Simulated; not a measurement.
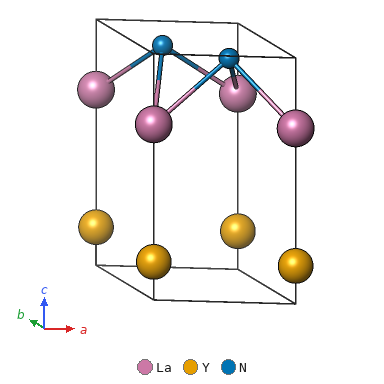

Crystal structure, ball-and-stick style, seen slightly off an axis. The conventional unit cell is outlined; an atom on or near a face, edge or corner is repeated at each equivalent position. Cell: a = 3.71 Å, b = 3.71 Å, c = 6.63 Å, α = 90.00°, β = 90.00°, γ = 120.00°.

The structure comes from a random cell made by a generator, so it need not be a real form of the compound. Earlier steps of the study may have refined or changed the cell and positions. It was run through an electronic-structure code as a DFT input.

**What structure is drawn here?**

The solid is LaYN2. It is primitive hexagonal, space group P6mm (No. 183). It has 4 atoms to the cell (1 La, 1 Y, 2 N). La bonds to six N at about 2.6 Å. Y bonds to six N at about 2.6 Å. N is linked to three La and three Y in a distorted trigonal prismatic arrangement (about 2.6 Å to La, 2.6 Å to Y). The bonds build LaYN2 layers parallel to (001).

Level of theory: DFT PBE, scalar-relativistic, plane waves, PAW. Settings were a plane-wave cutoff of 420 eV, a 12×12×8 k-point grid, Gaussian smearing of 0.1 eV, no spin polarisation.

**Predict the gap.**

A metal: bands cross the Fermi level.

**What net charge does each kind of atom have (Bader)?**

La +1.18 e; Y +1.11 e; N -1.14 e.

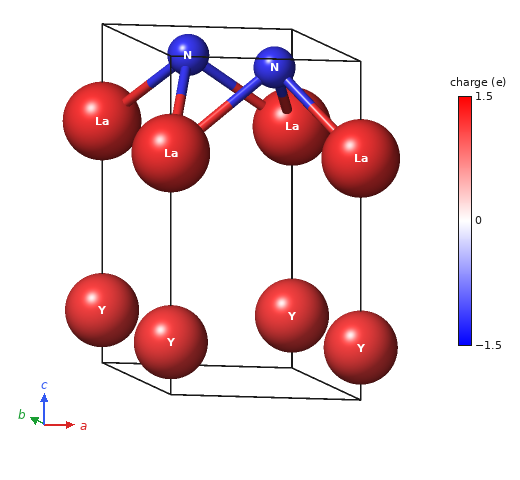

The atoms coloured by those charges. The run's cell of 4 atoms is drawn.

**Is this an equilibrium geometry for the method given?**

Yes. All forces vanish to within 0.01 eV/Å. The pressure is 0.0 GPa, close to zero.

The PBE single point behind this (4 atoms in its input) took 26 s (wall time) on one thread of AMD EPYC 9R45 (Zen 5), with a peak memory of 0.54 GiB. The command was `dft run input.yaml --threads 1 --pin off --max-ram 2560MiB --backend cpu --events-out ev --progress --plain --runs-dir out`. The host was shared with other jobs. The program was a development build.
